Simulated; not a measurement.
GaH2ClF: geometry relaxation

- system: GaH2ClF, multiplicity 2
- method: UKS PBE/def2-SVP

The input holds or restrains some coordinates. It belongs to a series of runs on one base structure; here: pulled along the bonds that form and break, towards end B. Figures and captions count atoms from 1; the log counts them from 0 in places.

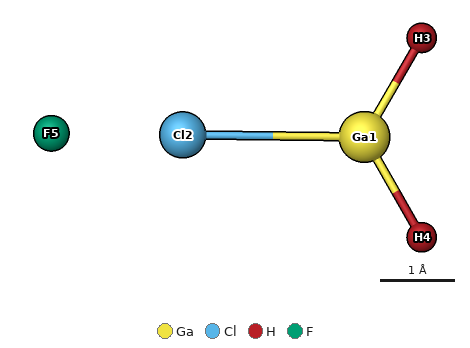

*The starting structure (ball-and-stick view, seen on its broad side; atoms are numbered from 1 in the order of the input). Sticks mark near contacts.*

Bond lengths as drawn: Cl–Ga 2.49 Å and Ga–H 1.57 Å.

## Input file
```yaml
crystal:
  periodic: [false, false, false]
  atoms:
    - { symbol: Ga, position_ang: [0.0, 0.0, 0.0] }
    - { symbol: Cl, position_ang: [0.0, 0.0, 2.49] }
    - { symbol: H, position_ang: [1.3596, 0.0, -0.785] }
    - { symbol: H, position_ang: [-1.3596, 0.0, -0.785] }
    - { symbol: F, position_ang: [0.0, 0.0, 4.29] }
magnetization:
  spin_polarized: true
  initial_magnetization: 1
basis:
  gaussian: { orbitals: def2-SVP }
hamiltonian:
  xc: pbe
relax:
  f_tol: 0.15
  max_steps: 25
  restrain:
    - { distance: [1, 4], at: 1.5, k: 30.0 }
    - { distance: [0, 1], at: 3.44, k: 30.0 }
output:
  orbitals: {}
```

Run on 2 threads of Arm Neoverse V1, 24 GiB of memory available, shared host.

Command:
```bash
dft run input.yaml --threads 2 --pin off --max-ram 3072MiB --backend cpu --events-out ev --progress --plain --runs-dir out
```

## Output
```
The last accepted step is kept in [file] (removed where the run ends without a failure and the disk answers)
Engine: dft, aarch64-unknown-linux-gnu
Functional definition: PBE
  parameter kappa = 0.804
  parameter beta = 0.06672455060314922
  exchange = pbe_x(kappa = kappa, mu = beta*pi^2/3)
  correlation = pbe_c(beta = beta)
814 factors; their error is unknown
mean field evaluation 1: about -67615.3196 eV, gradient 3.1e1 eV
mean field evaluation 2: about -67446.8631 eV, gradient 1.5e2 eV
mean field evaluation 4: about -67618.3456 eV, gradient 9.0e0 eV
mean field evaluation 8: about -67618.6037 eV, gradient 1.3e-1 eV
mean field evaluation 16: about -67618.5608 eV, gradient 7.0e-5 eV
mean field evaluation 32: about -67617.1761 eV, gradient 1.1e-3 eV
mean field -67618.56084649 eV, -2484.9362776018 hartree, gradient 7.0e-5 eV, S^2 0.752956; 6 other end points of the search recorded, 0 dependent functions left out
the calculation of the forces begins
reference -67618.56087961 eV, -2484.9362788190 hartree; 30, 29 occupied and 44, 45 virtual orbitals, 814 factors
relax step   1: F+E_penalty+E_count = -67618.56084649 eV  Δ(F+E_penalty+E_count) = +0.000e0 eV  max|allowed force component| = 3.203e0 eV/Å  E_restraint = 14.88750000 eV  max|allowed force component, restraints' pulls added| = 3.430e1 eV/Å  Δτ_max = 0.0000 Å  (164 SCF iters, accepted)
  distance Cl 1 - F 4 = 1.8000 Å
  distance Ga 0 - Cl 1 = 2.4900 Å
these checks for a lower state are left out or cut short: starts, cluster_reference, orbital_swaps, neighbouring_geometries, increment
814 factors; their error is unknown
mean field -67617.83990913 eV, -2484.9097836425 hartree, gradient 4.8e-5 eV, S^2 0.752020; 0 other end points of the search recorded, 0 dependent functions left out
the calculation of the forces begins
reference -67617.83994367 eV, -2484.9097849120 hartree; 30, 29 occupied and 44, 45 virtual orbitals, 814 factors
relax step   2: F+E_penalty+E_count = -67617.83990913 eV  Δ(F+E_penalty+E_count) = +7.209e-1 eV  max|allowed force component| = 3.907e0 eV/Å  E_restraint = 5.52399593 eV  max|allowed force component, restraints' pulls added| = 1.864e1 eV/Å  Δτ_max = 0.1945 Å  (33 SCF iters, accepted)
  distance Cl 1 - F 4 = 1.6685 Å
  distance Ga 0 - Cl 1 = 2.8570 Å
these checks for a lower state are left out or cut short: starts, cluster_reference, orbital_swaps, neighbouring_geometries, increment
814 factors; their error is unknown
mean field evaluation 64: about -67617.1073 eV, gradient 2.7e-2 eV
mean field -67617.10727090 eV, -2484.8828596840 hartree, gradient 3.2e-5 eV, S^2 0.751179; 0 other end points of the search recorded, 0 dependent functions left out
the calculation of the forces begins
reference -67617.10730657 eV, -2484.8828609948 hartree; 30, 29 occupied and 44, 45 virtual orbitals, 814 factors
relax step   3: F+E_penalty+E_count = -67617.10727090 eV  Δ(F+E_penalty+E_count) = +7.326e-1 eV  max|allowed force component| = 5.879e0 eV/Å  E_restraint = 0.70580920 eV  max|allowed force component, restraints' pulls added| = 4.294e0 eV/Å  Δτ_max = 0.1950 Å  (34 SCF iters, accepted)
  distance Cl 1 - F 4 = 1.5678 Å
  distance Ga 0 - Cl 1 = 3.2340 Å
these checks for a lower state are left out or cut short: starts, cluster_reference, orbital_swaps, neighbouring_geometries, increment
814 factors; their error is unknown
mean field -67617.38336249 eV, -2484.8930058630 hartree, gradient 2.4e-5 eV, S^2 0.751096; 0 other end points of the search recorded, 0 dependent functions left out
the calculation of the forces begins
reference -67617.38339782 eV, -2484.8930071613 hartree; 30, 29 occupied and 44, 45 virtual orbitals, 814 factors
relax step   4: F+E_penalty+E_count = -67617.38336249 eV  Δ(F+E_penalty+E_count) = -2.761e-1 eV  max|allowed force component| = 3.760e0 eV/Å  E_restraint = 0.20141053 eV  max|allowed force component, restraints' pulls added| = 4.445e-1 eV/Å  Δτ_max = 0.1963 Å  (32 SCF iters, accepted)
  distance Cl 1 - F 4 = 1.6135 Å
  distance Ga 0 - Cl 1 = 3.4166 Å
these checks for a lower state are left out or cut short: starts, cluster_reference, orbital_swaps, neighbouring_geometries, increment
814 factors; their error is unknown
mean field -67617.42632538 eV, -2484.8945847201 hartree, gradient 1.4e-5 eV, S^2 0.751196; 0 other end points of the search recorded, 0 dependent functions left out
the calculation of the forces begins
reference -67617.42636055 eV, -2484.8945860123 hartree; 30, 29 occupied and 44, 45 virtual orbitals, 814 factors
relax step   5: F+E_penalty+E_count = -67617.42632538 eV  Δ(F+E_penalty+E_count) = -4.296e-2 eV  max|allowed force component| = 3.440e0 eV/Å  E_restraint = 0.19541593 eV  max|allowed force component, restraints' pulls added| = 3.823e-1 eV/Å  Δτ_max = 0.1093 Å  (34 SCF iters, accepted)
  distance Cl 1 - F 4 = 1.6137 Å
  distance Ga 0 - Cl 1 = 3.4295 Å
these checks for a lower state are left out or cut short: starts, cluster_reference, orbital_swaps, neighbouring_geometries, increment
814 factors; their error is unknown
mean field -67617.40842622 eV, -2484.8939269379 hartree, gradient 2.3e-5 eV, S^2 0.751187; 0 other end points of the search recorded, 0 dependent functions left out
the calculation of the forces begins
reference -67617.40846133 eV, -2484.8939282284 hartree; 30, 29 occupied and 44, 45 virtual orbitals, 814 factors
relax step   6: F+E_penalty+E_count = -67617.40842622 eV  Δ(F+E_penalty+E_count) = +1.790e-2 eV  max|allowed force component| = 3.650e0 eV/Å  E_restraint = 0.17591086 eV  max|allowed force component, restraints' pulls added| = 1.887e-2 eV/Å  Δτ_max = 0.0124 Å  (30 SCF iters, accepted)
  distance Cl 1 - F 4 = 1.6074 Å
  distance Ga 0 - Cl 1 = 3.4264 Å
814 factors; their error is unknown
mean field evaluation 96: about -67617.4500 eV, gradient 6.2e-1 eV
```

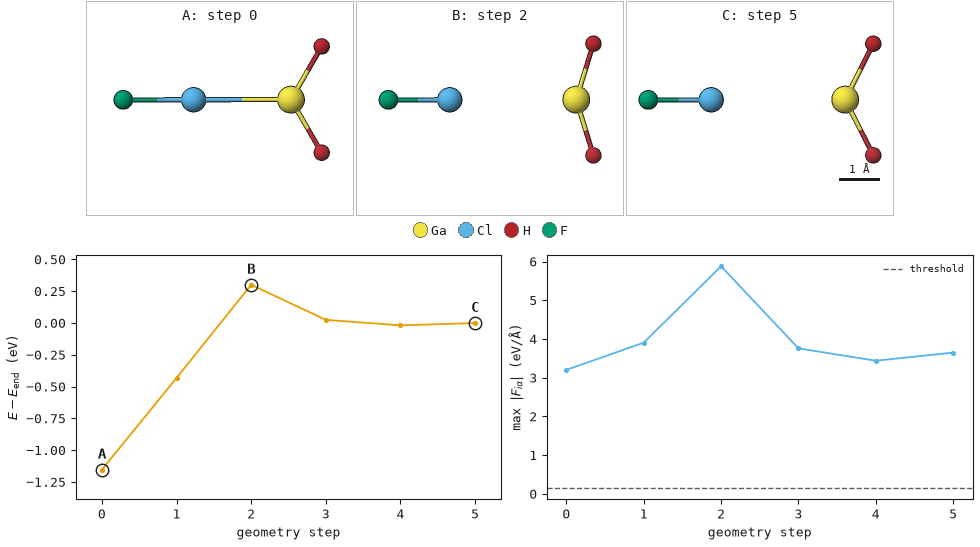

*Frames of the restrained relaxation (ball-and-stick view, seen on its broad side) above the curves, on which the letters mark them (the first geometry is step 0 here and step 1 in the log).*

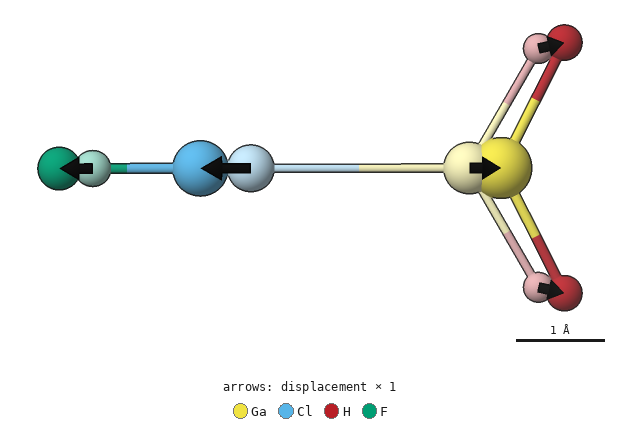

*Start (faint) and end (solid) with the displacements as black arrows, at true length (ball-and-stick view, seen on its broad side). The two geometries are laid on each other by the best rigid fit.*

After 5 geometry steps the energy has risen by 1.152 eV. Largest force component: 3.2 eV/Å at the start, 3.6 eV/Å at the end. Cl2 moves most after the best rigid fit: 0.57 Å. By element the largest moves are Cl 0.57 Å, F 0.38 Å, Ga 0.36 Å, H 0.30 Å. Among the contacts that change: Ga1–Cl2 2.490 → 3.426 Å, Cl2–F5 1.800 → 1.607 Å, Ga1–H3 1.570 → 1.598 Å. Bonds break: Ga1–Cl2 (2.49 → 3.43 Å). Among the angles that change: H3–Ga1–H4 120.0° → 126.6°. (Atoms are counted from 1 in the order of the input.)

```
mean field -67617.40842622 eV, -2484.8939269379 hartree, gradient 2.3e-5 eV, S^2 0.751187; 1 other end points of the search recorded, 0 dependent functions left out
the calculation of the forces begins
reference -67617.40846133 eV, -2484.8939282284 hartree; 30, 29 occupied and 44, 45 virtual orbitals, 814 factors
Total energy: -67617.40846133 eV, -2484.8939282284 hartree
Atom 0 at     0.000000    -0.000000    -0.362657 Å, force    -0.000000    -0.000000     0.409731 eV/Å
Atom 1 at    -0.000000     0.000000     3.063740 Å, force     0.000000     0.000000    -3.649943 eV/Å
Atom 2 at     1.427047    -0.000000    -1.081128 Å, force    -0.006000     0.000000    -0.000859 eV/Å
Atom 3 at    -1.427047    -0.000000    -1.081128 Å, force     0.006000     0.000000    -0.000859 eV/Å
Atom 4 at     0.000000    -0.000000     4.671175 Å, force    -0.000000     0.000000     3.241931 eV/Å
Dipole moment:     0.000000    -0.000000    -0.605990 e Å
```

## Trajectory as extended XYZ (Å, eV, eV/Å), 6 frames, from step=1 to step=6
```
5
Properties=species:S:1:pos:R:3:forces:R:3 step=1 energy=-67618.56085
Ga    0.0000    0.0000    0.0000    0.0000   0.0000   0.7095
Cl    0.0000    0.0000    2.4900    0.0000   0.0000  -3.2033
H     1.3596    0.0000   -0.7850    0.3487   0.0000   0.2369
H    -1.3596    0.0000   -0.7850   -0.3487   0.0000   0.2369
F     0.0000    0.0000    4.2900    0.0000   0.0000   2.0199
5
Properties=species:S:1:pos:R:3:forces:R:3 step=2 energy=-67617.83991
Ga    0.0000    0.0000   -0.1945    0.0000   0.0000   1.7477
Cl    0.0000    0.0000    2.6626    0.0000   0.0000  -3.9072
H     1.3796    0.0000   -0.7946    1.0982   0.0000  -0.4538
H    -1.3796    0.0000   -0.7946   -1.0982   0.0000  -0.4538
F     0.0000    0.0000    4.3310    0.0000   0.0000   3.0670
5
Properties=species:S:1:pos:R:3:forces:R:3 step=3 energy=-67617.10727
Ga    0.0000    0.0000   -0.3895    0.0000   0.0000   1.8873
Cl    0.0000    0.0000    2.8445    0.0000   0.0000  -5.8792
H     1.4289    0.0000   -0.8286    1.1105   0.0000  -0.7085
H    -1.4289    0.0000   -0.8286   -1.1105   0.0000  -0.7085
F     0.0000    0.0000    4.4123    0.0000   0.0000   5.4088
5
Properties=species:S:1:pos:R:3:forces:R:3 step=4 energy=-67617.38336
Ga    0.0000    0.0000   -0.4214    0.0000   0.0000   1.1475
Cl    0.0000    0.0000    2.9951    0.0000   0.0000  -3.7595
H     1.4503    0.0000   -0.9862    0.3005   0.0000  -0.3457
H    -1.4503    0.0000   -0.9862   -0.3005   0.0000  -0.3457
F     0.0000    0.0000    4.6086    0.0000   0.0000   3.3035
5
Properties=species:S:1:pos:R:3:forces:R:3 step=5 energy=-67617.42632
Ga    0.0000    0.0000   -0.3602    0.0000   0.0000   0.3819
Cl    0.0000    0.0000    3.0693    0.0000   0.0000  -3.4402
H     1.4195    0.0000   -1.0910    0.0240   0.0000   0.0154
H    -1.4195    0.0000   -1.0910   -0.0240   0.0000   0.0154
F     0.0000    0.0000    4.6830    0.0000   0.0000   3.0275
5
Properties=species:S:1:pos:R:3:forces:R:3 step=6 energy=-67617.40843
Ga    0.0000    0.0000   -0.3627    0.0000   0.0000   0.4097
Cl    0.0000    0.0000    3.0637    0.0000   0.0000  -3.6499
H     1.4270    0.0000   -1.0811   -0.0060   0.0000  -0.0009
H    -1.4270    0.0000   -1.0811    0.0060   0.0000  -0.0009
F     0.0000    0.0000    4.6712    0.0000   0.0000   3.2419
```

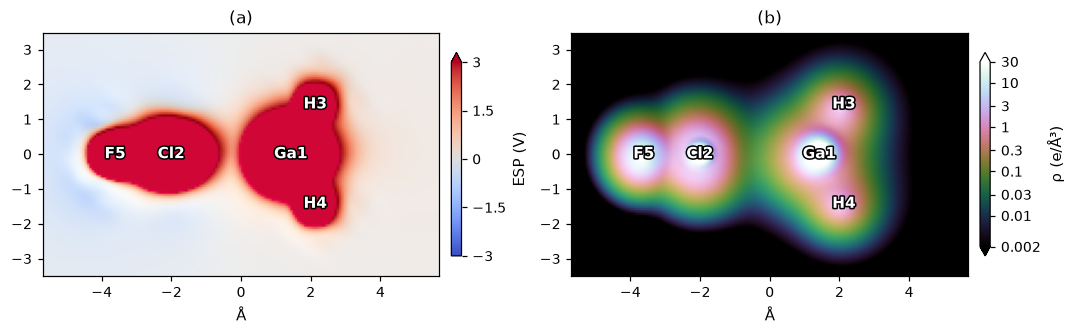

*(a) electrostatic potential; (b) total electron density on the molecular plane.*

The section cuts through Ga, Cl, H and F sites. Cl–F (1.61 Å): ρ at the midpoint is about 1.5 e/Å³.

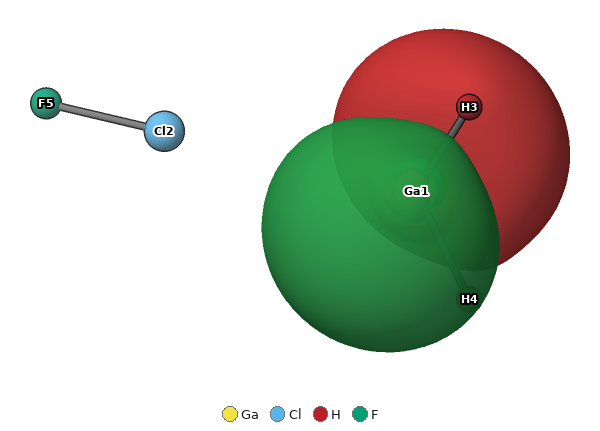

*One frontier orbital at ±0.1 Å⁻³ᐟ² (green and red are the two phases), seen at a tilt.*

The LUMO (α), at −3.29 eV. Its weight (Hirshfeld) is mainly on Ga1 (90 %); it changes sign across the molecular plane (π type).

## Results in brief

```tsv
quantity	value
outcome	converged under the restraints of the input
total energy	−67617.4085 eV
mean-field energy	−67617.4085 eV
⟨S²⟩	0.751
largest force (length of the vector) at the end, held atoms and coordinates included	3.650 eV/Å
wall time	16 s (CPU time 31 s)
peak memory	0.17 GiB
```
